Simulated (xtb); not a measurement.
# O2F (SMILES [O]OF): GFN-FF

What is the energy change on altering one bond length of O2F at GFN-FF? 

The results are computed with xtb 6.7.1.

8 further runs of the same task are left out: 8 set aside as unsound or not needed.

### Step 1. The molecule

O2F has 3 atoms, charge 0, and is taken as a doublet. SMILES: `[O]OF`. The shape is that of a GFN2-xTB optimisation.

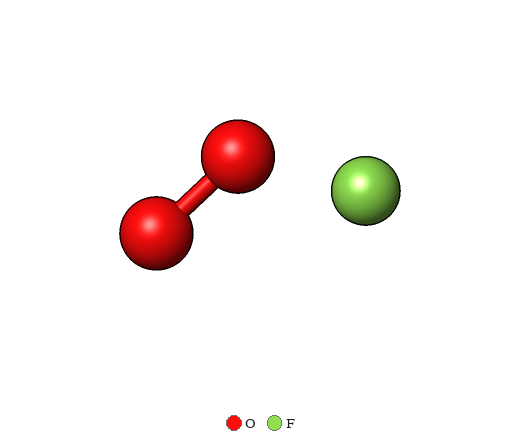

Viewed from a chosen angle; oxygen red, fluorine green.

### Step 2. Energy and forces at GFN-FF

Contents of xtb.inp:

```
$chrg 0
$spin 1
$end
```

Contents of in.coord:

```
$coord angs
     0.9497600    -0.2926000     0.4915700  O
     0.1246900     0.4869000     0.1220000  O
    -1.0744400    -0.1942900    -0.6135600  F
$end
```

The run is started by

```
xtb --gff --grad --input xtb.inp -- in.coord | tee in.out
```

Output:

```text
* xtb version 6.7.1
[...]
         ::                     SUMMARY                     ::
         :::::::::::::::::::::::::::::::::::::::::::::::::::::
         :: total energy              -0.295526708227 Eh    ::
         :: gradient norm              0.146794017568 Eh/a0 ::
         ::.................................................::
         :: bond energy               -0.301679323589 Eh    ::
         :: angle energy               0.001803082219 Eh    ::
         :: torsion energy             0.000000000000 Eh    ::
         :: repulsion energy           0.014841268621 Eh    ::
         :: electrostat energy        -0.010150364065 Eh    ::
         :: dispersion energy         -0.000341371414 Eh    ::
         :: HB energy                  0.000000000000 Eh    ::
         :: XB energy                  0.000000000000 Eh    ::
         :: bonded atm energy          0.000000000000 Eh    ::
         :: external energy            0.000000000000 Eh    ::
         :: add. restraining           0.000000000000 Eh    ::
         :: total charge              -0.000000000000 e     ::
[...]
molecular dipole:
                 x           y           z       tot (Debye)
 q only:       -0.569      -0.033      -0.317       1.659
           -------------------------------------------------
          | TOTAL ENERGY               -0.295526708227 Eh   |
          | GRADIENT NORM               0.146794017568 Eh/α |
           -------------------------------------------------
########################################################################
[WARNING] Runtime exception occurred
-1- gfnff_setup: Could not read topology file.
########################################################################
[...]
```

Standard error:

```text
normal termination of xtb
```

It took 0.026 s on 1 thread of Intel Xeon Platinum 8375C at 2.90GHz (Ice Lake), shared host.

### Step 3. The distorted shape at the same level

Contents of xcontrol:

```
$chrg 0
$spin 1
$end
```

Contents of input.xyz:

```xyz
3
start
O      1.07354400    -0.40954700     0.54701600
O      0.12469000     0.48690000     0.12200000
F     -1.07444000    -0.19429000    -0.61356000
```

The run is started by

```
xtb input.xyz --grad --input xcontrol --gff > input.out
```

Output:

```text
* xtb version 6.7.1
[...]
         ::                     SUMMARY                     ::
         :::::::::::::::::::::::::::::::::::::::::::::::::::::
         :: total energy              -0.283858537802 Eh    ::
         :: gradient norm              0.174756187014 Eh/a0 ::
         ::.................................................::
         :: bond energy               -0.277136504546 Eh    ::
         :: angle energy               0.001372621973 Eh    ::
         :: torsion energy             0.000000000000 Eh    ::
         :: repulsion energy           0.002743435365 Eh    ::
         :: electrostat energy        -0.010497136804 Eh    ::
         :: dispersion energy         -0.000340953790 Eh    ::
         :: HB energy                  0.000000000000 Eh    ::
         :: XB energy                  0.000000000000 Eh    ::
         :: bonded atm energy          0.000000000000 Eh    ::
         :: external energy            0.000000000000 Eh    ::
         :: add. restraining           0.000000000000 Eh    ::
         :: total charge              -0.000000000000 e     ::
[...]
molecular dipole:
                 x           y           z       tot (Debye)
 q only:       -0.607      -0.021      -0.337       1.765
           -------------------------------------------------
          | TOTAL ENERGY               -0.283858537802 Eh   |
          | GRADIENT NORM               0.174756187014 Eh/α |
           -------------------------------------------------
########################################################################
[WARNING] Runtime exception occurred
-1- gfnff_setup: Could not read topology file.
########################################################################
[...]
```

Standard error:

```text
normal termination of xtb
```

It took 0.026 s on 1 thread of Intel Xeon Platinum 8375C at 2.90GHz (Ice Lake), shared host.

### Step 4. Outcome

At GFN-FF:

| quantity | value |
| --- | --- |
| first shape: steric energy (arbitrary zero) | -0.29553 Eh |
| first shape: dipole moment (from atomic charges) | 1.66 D |
| first shape: dispersion energy | -0.90 kJ/mol |
| first shape: largest force on an atom | 5.559 eV/Å |
| distorted shape: steric energy (arbitrary zero) | -0.28386 Eh |
| distorted shape: dipole moment (from atomic charges) | 1.76 D |
| distorted shape: dispersion energy | -0.90 kJ/mol |
| distorted shape: largest force on an atom | 5.602 eV/Å |
| energy change with the O1–O2 bond stretched from 1.194 to 1.373 Å | 0.318 eV |

In words: With the O1–O2 bond stretched from 1.194 to 1.373 Å the energy rises by 0.32 eV (30.6 kJ/mol). The first shape isn't relaxed at this level, so the change isn't measured from a minimum. The largest force (first shape) is 5.56 eV/Å: the shape isn't a stationary point for this species at this level.
